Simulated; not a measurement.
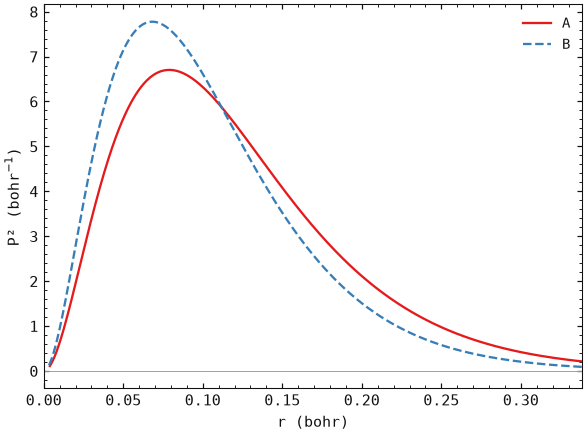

Two nuclei with the same 10 electrons, [Ne], were computed: Al³⁺; P⁵⁺. Method: non-relativistic Kohn-Sham, exchange-only LDA, spin-polarised, spherical densities, point nucleus; computed with the in-house radial solver.

The plot shows P² of the 1s down orbital in both runs.

Q: Which curve belongs to which run?

Answer: A is Al³⁺ (⟨r⟩ = 0.121 bohr, eigenvalue −1534 eV); B is P⁵⁺ (⟨r⟩ = 0.104 bohr, eigenvalue −2146 eV). The larger nuclear charge pulls the orbital in.

Of two timed runs behind this, the shorter took 1 s of wall time and the longer 1.1 s, on one thread (processor not recorded).
